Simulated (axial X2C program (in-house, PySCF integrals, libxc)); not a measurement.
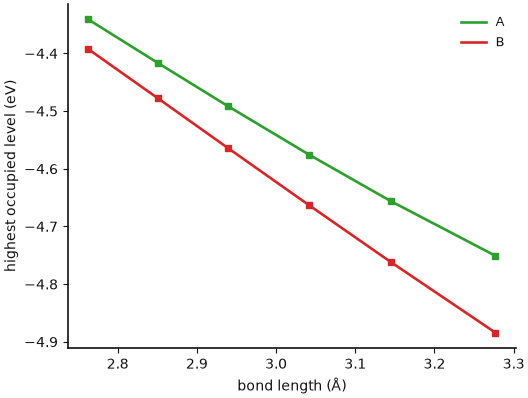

Highest occupied level of AtCa without and with spin-orbit coupling, each for the lowest determinant of its search. Two-component run: Diatomic molecule, all-electron two-component X2C with atomic mean field, collinear spin, one determinant with the occupation by ω held, closed shells restricted. Computed with an in-house axial X2C program; basis dyall-cv3z; with the Gaunt term; method PBE0; Ω = 1/2. The other run uses one-electron spin-free X2C with complex orbitals, without the two-electron relativistic terms, so the difference isn't spin-orbit coupling alone; electrons beyond closed shells σ↑. Straight lines join the computed points.

Question: The curves are spin-free and two-component. Which is which?

Answer: A: two-component (−4.75 eV at 3.28 Å); B: spin-free (−4.88 eV at 3.28 Å).

Caveats, for all or some of the runs: functional without a current term on a determinant with orbital currents, of the molecule or an atom.

Time and hardware: of two timed runs behind this (inputs of 2 atoms), the shorter took 12 s of wall time and the longer 19 s, on one thread of Arm Neoverse V1. The hosts were shared with other jobs.
